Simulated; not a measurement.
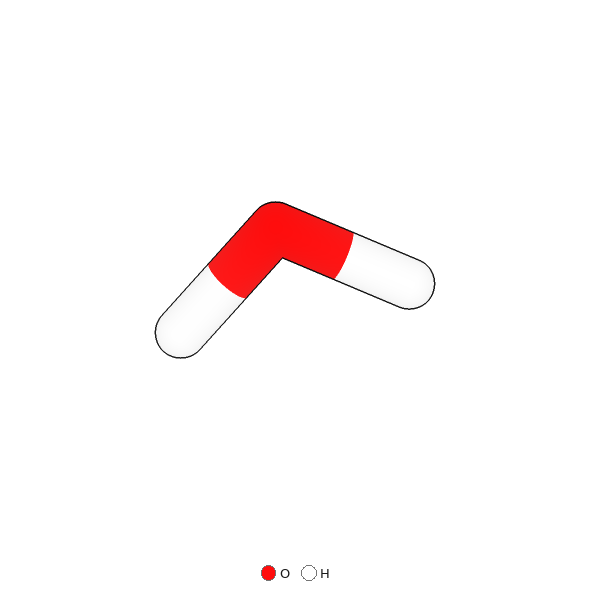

Figure made from data computed with an electronic-structure code.

A stick model of a molecule. Every bond is drawn as one stick, whatever its order.

Question: Give the formula.

Answer: H₂O, 3 atoms: 2 hydrogen and 1 oxygen.

Question: Give the symmetry (Schoenflies symbol).

Answer: C2v.

Question: Count the bonded pairs by element.

Answer: 2 O–H. Sticks follow a distance rule.

Time and hardware: the PBE0-D4/def2-TZVP relaxation behind this (3 atoms in its input) took 3.9 s (wall time) on 4 threads of Intel Xeon at 2.5 GHz. The host was shared, so the time is rough. The program was a development build.
